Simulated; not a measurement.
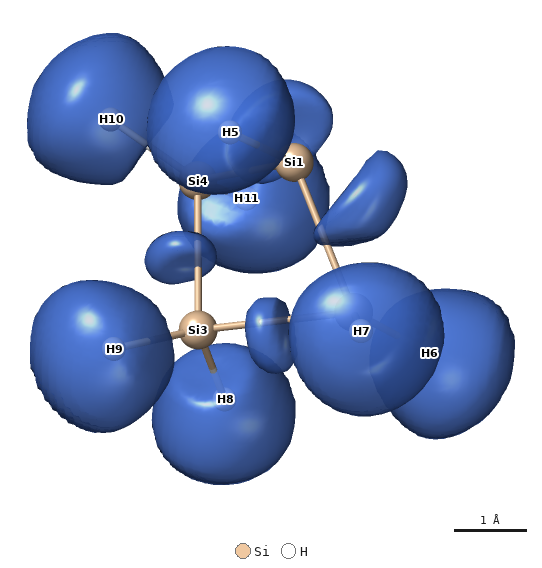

*H7Si4 (SMILES [SiH+]1[SiH2][SiH2][SiH2]1) (charge +1). Isosurface of the electron localisation function at 0.9 (blue), seen at an oblique angle. Only the valence region is drawn (cores and ρ < 0.01 e/Å³ removed).*

Geometry: B3LYP-D3(BJ)/def2-SVP.

Computed with isolated molecule in a Gaussian basis; Kohn-Sham density functional theory, functional PBE0.

Input

```
crystal:
  periodic: [false, false, false]
  atoms:
    - {symbol: Si, position_ang: [-1.162077, 0.999843, -1.146401]}
    - {symbol: Si, position_ang: [0.325733, 2.384450, -2.231767]}
    - {symbol: Si, position_ang: [1.140400, 1.927362, 0.025136]}
    - {symbol: Si, position_ang: [0.036159, -0.218762, 0.399051]}
    - {symbol: H, position_ang: [-2.095866, 1.884343, -0.374085]}
    - {symbol: H, position_ang: [1.251874, 1.756602, -3.200004]}
    - {symbol: H, position_ang: [-0.208245, 3.726760, -2.550886]}
    - {symbol: H, position_ang: [2.515858, 1.459749, -0.286751]}
    - {symbol: H, position_ang: [0.932707, 2.978905, 1.042628]}
    - {symbol: H, position_ang: [-0.673698, -0.455285, 1.675340]}
    - {symbol: H, position_ang: [0.912337, -1.292995, -0.118388]}
basis:
  gaussian:
    orbitals: def2-TZVPD
total_charge: 1
hamiltonian:
  xc: pbe0
output: {forces: true, orbitals: {seedname: orbitals}}
```

Command:

```sh
dft run input.yaml --threads 2 --pin off --max-ram 4350MiB --events-out events.jsonl --progress --plain --runs-dir runs
```

> Identify the bonds, lone pairs and shells in this picture.

At this value the surface marks out two regions between bonded Si–Si atoms (shared pairs), seven regions around hydrogen nuclei and two regions on Si in which the atom's valence shell and bonds are merged.

Values along some short contacts:
Si–Si (2.30 Å): the ELF peaks at about 0.95 between the atoms: a shared electron pair. Si–H (1.48 Å): the ELF climbs to about 1 towards the hydrogen, as it does in any bond to H.

Cost: the run behind this (11 atoms in its input) took 8.4 s of wall time on 2 threads of Intel Xeon Platinum 8375C (Ice Lake). The host was shared, and the program was a development build.
